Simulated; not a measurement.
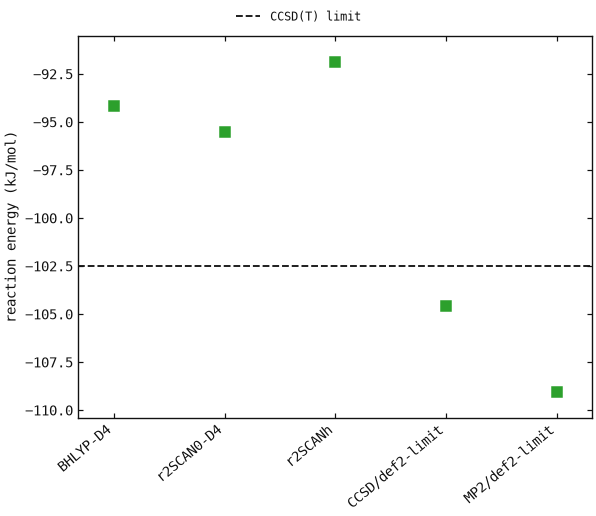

Electronic reaction energy of C₄H₉F (CC(C)CF) + H₂ ([H][H]) → C₄H₁₀ (CC(C)C) + HF (F) (SMILES in brackets) at several levels (functionals in def2-TZVPP unless a basis is named), isolated molecules at PBE0-D4 triple-zeta geometries, minima by their frequencies, no zero-point or thermal terms. The line is frozen-core CCSD(T) at the basis limit (MP2 extrapolated from triple and quadruple zeta, plus CCSD(T) less MP2 in a smaller set). No dispersion term is added to r2SCANh.

What do zero-point energy and temperature add?

Answer. Zero-point change 15.9 kJ/mol; at 298.15 K and 1 bar the CCSD(T) limit plus thermal terms gives an enthalpy of reaction of −88.1 and a free energy of −92.2 kJ/mol (harmonic PBE0-D4 modes, ideal gas).

What range do the values span, the line included?

Answer. From −109.0 kJ/mol (MP2/def2-limit) to −91.9 kJ/mol (r2SCANh).

Caveats: one conformer of each flexible molecule.
